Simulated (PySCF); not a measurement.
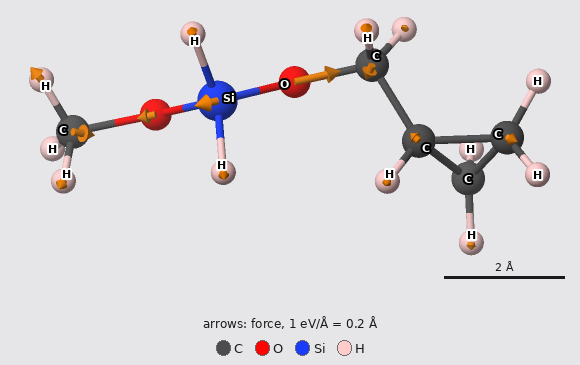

Starting geometry of C5H12O2Si with the computed forces as orange arrows. The picture is a ball-and-stick view, seen from a free direction.

The start comes from GFN2-xTB. Its atoms were then displaced at random by about 0.01 Å.

All numbers below come from PySCF 2.14.0, density-fitted response routines, PBE0-D3(BJ)/def2-SVP geometry optimisation, gas phase. 

Is this structure relaxed? If not, where do the atoms go?

Answer. It isn't relaxed: the largest force vector, on an O atom, is 4.13 eV/Å. The final displacements have little in common with the starting forces (cosine between the two patterns −0.09). The largest move after the best rigid fit is that of an H atom, 2.94 Å. By element the largest moves are H 2.94 Å, O 1.45 Å, Si 1.34 Å, C 1.17 Å. Among the contacts that change: O–Si 1.569 → 1.658 Å, C–H 1.063 → 1.101 Å, O–Si 1.622 → 1.659 Å, C–H 1.079 → 1.106 Å. Bond angles that change, for instance: O–Si–O 98.4° → 111.6°, O–Si–H 114.4° → 104.5°, O–Si–H 111.8° → 104.4°. Among other motions, torsion angles change about O–Si by about 115°, O–Si by about 115°, C–O by about 105°. The energy falls by 51.9 kJ/mol in 35 geometry steps.

The PBE0-D3(BJ)/def2-SVP geometry optimisation behind this (20 atoms in its input) took 6 min of wall time on one thread of Intel Xeon 6975P-C, with a peak memory of 0.73 GiB. The host was shared, so the time is rough.
